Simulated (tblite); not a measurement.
# Run report: C$_{5}$H$_{7}$BSSi, frequency calculation

- system: C$_{5}$H$_{7}$BSSi
- method: GFN2-xTB harmonic vibrations, gas phase (tblite 0.8.0)

It belongs to a series of runs on one base structure; here: H replaced by SiH3.

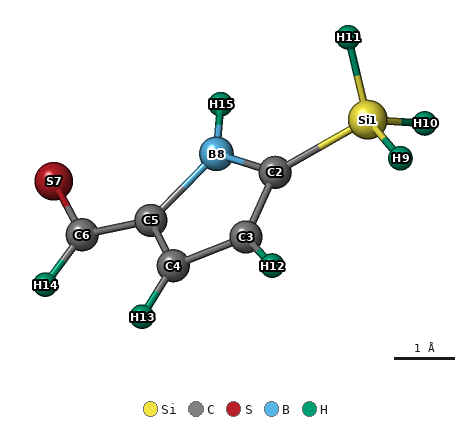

Figure 1. The structure (ball-and-stick view, seen at a tilt; atoms are numbered from 1 in the order of the input). Bond lengths as drawn: B–C 1.58 to 1.59 Å, B–H 1.16 Å, C–C 1.36 to 1.45 Å, C–H 1.08 to 1.09 Å, C–S 1.64 Å, C–Si 1.88 Å and H–Si 1.46 to 1.47 Å.

### The input
```
{"job": {"kind": "ir", "xc": "GFN2-xTB", "basis": "xTB"}, "charge": 0, "multiplicity": 1}
Si     2.797084     0.042079     0.210383
C      0.937777    -0.052346    -0.019082
C      0.324061    -0.812118    -0.959689
C     -1.122192    -0.709581    -0.914721
C     -1.533374     0.137987     0.078705
C     -2.887038     0.417278     0.351387
S     -3.408758     1.425457     1.538715
B     -0.211408     0.680237     0.776553
H      3.441887    -0.855328    -0.752306
H      3.235940     1.421534    -0.017766
H      3.122961    -0.372142     1.577245
H      0.822557    -1.441787    -1.681647
H     -1.767950    -1.248277    -1.592179
H     -3.641768    -0.069211    -0.263922
H     -0.114194     1.444207     1.646411
```

The first line tells a small driver script what to run in tblite; the rest is the geometry in Å.

Machine: 1 CPU thread, shared host.

Run as:
```bash
OMP_NUM_THREADS=1 python <driver script> task.json out
```

### The program's output
```
mode    cm-1     km/mol
  1      26.0      0.03
  2      57.9      0.71
  3      99.0      1.07
  4     103.5      1.89
  5     180.0      0.55
  6     214.8      1.32
  7     289.1      1.74
  8     366.0      4.04
  9     385.6      1.01
 10     440.7      4.84
 11     534.1     42.30
 12     538.3     59.42
 13     636.9      0.22
 14     679.5    138.54
 15     732.0      1.61
 16     769.1     12.11
 17     775.1    194.44
 18     778.5    179.47
 19     780.8    528.48
 20     821.1    129.75
 21     831.4     20.71
 22     876.9      0.55
 23     924.2      5.94
 24    1002.2      0.21
 25    1027.0     11.51
 26    1115.4     34.07
 27    1179.7      0.27
 28    1230.0      6.34
 29    1283.6     28.79
 30    1339.8     34.75
 31    1416.4     22.03
 32    1550.1     37.47
 33    2246.0    372.43
 34    2247.4    331.32
 35    2253.4    165.26
 36    2726.5     54.20
 37    2953.5     32.37
 38    3071.4     26.94
 39    3081.2     53.32
```

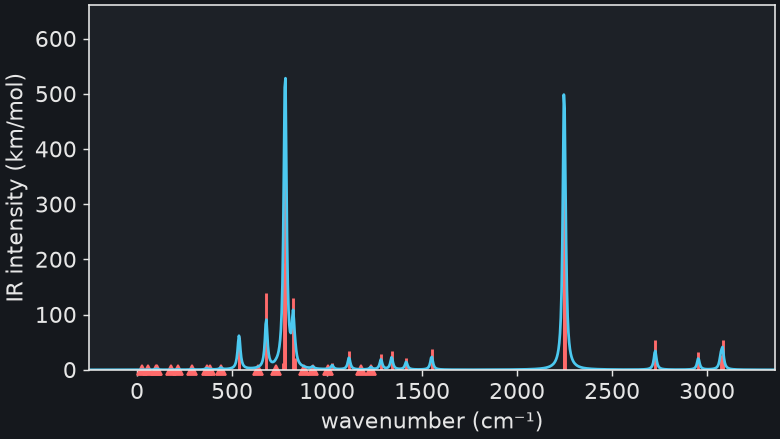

Figure 2. Harmonic infrared spectrum, unscaled: sticks (degenerate modes added up, dark ones marked on the axis) with a Lorentzian envelope of 16 cm⁻¹ full width, scaled to the tallest stick. 39 modes from 26 to 3081 cm⁻¹, none imaginary. The strongest line is at 781 cm⁻¹ (528 km/mol).

### Key numbers

```csv
quantity,value
outcome,converged
total energy,−554.5497 eV
zero-point energy,59.4190 kcal/mol
peak memory,0.18 GiB
```

The GFN2-xTB harmonic vibrations run behind this (15 atoms in its input) took 0.49 s of wall time on one thread of Arm Neoverse V2. The machine was shared, so the time is rough.
